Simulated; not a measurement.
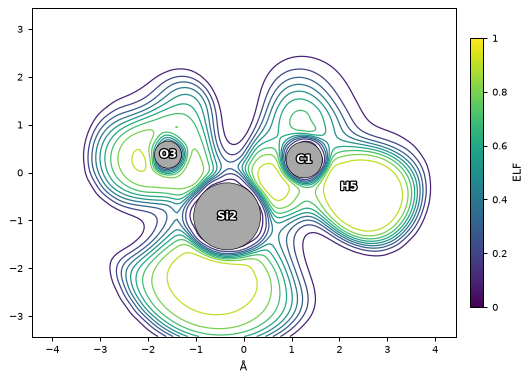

CH$_{5}$OSi (charge −1). ELF on the plane of atoms C1, Si2 and O3. Grey discs cover the atomic cores.

The highest occupied orbital lies above zero, a sign that basis and functional describe the outermost electron poorly.

The calculation used RKS PBE/def2-SVP.

Input file:

```
crystal:
  periodic: [false, false, false]
  atoms:
    - { symbol: C, position_ang: [-0.58103, 0.81958, -0.48634] }
    - { symbol: Si, position_ang: [0.8817, -0.39406, -0.27911] }
    - { symbol: O, position_ang: [0.05038, -1.67075, 0.58434] }
    - { symbol: H, position_ang: [-1.28534, 0.46186, -1.24265] }
    - { symbol: H, position_ang: [-0.19543, 1.78085, -0.84509] }
    - { symbol: H, position_ang: [-1.15965, 1.01514, 0.42558] }
    - { symbol: H, position_ang: [1.60407, 0.27355, 0.90613] }
    - { symbol: H, position_ang: [-0.88952, -1.52369, 0.54829] }
total_charge: -1
basis:
  gaussian: { orbitals: def2-SVP }
hamiltonian:
  xc: pbe
relax:
  f_tol: 0.015
  max_steps: 40
output:
  orbitals: {}
```

Run with:

```sh
dft run input.yaml --threads 1 --pin off --max-ram 2048MiB --backend cpu --events-out ev --progress --plain --runs-dir out
```

The fields are those of the relaxed geometry.

### Describe what can be read from this map.

- Atoms in the plane: C, Si, O and H.
- Si–O (1.79 Å): the ELF peaks at about 0.85 between the atoms: a shared but strongly polarised pair.
- C–Si (2.00 Å): the ELF peaks at about 0.95 between the atoms: a shared electron pair.
- C–H (1.12 Å): the ELF climbs to about 1 towards the hydrogen, as it does in any bond to H: an ordinary covalent bond to hydrogen.
- The ELF also peaks beside Si2 and O3, away from the bonds: lone-pair regions.

Time and hardware: the PBE/def2-SVP relaxation behind this (8 atoms in its input) took 80 s of wall time on one thread (processor not recorded). The program was a development build.
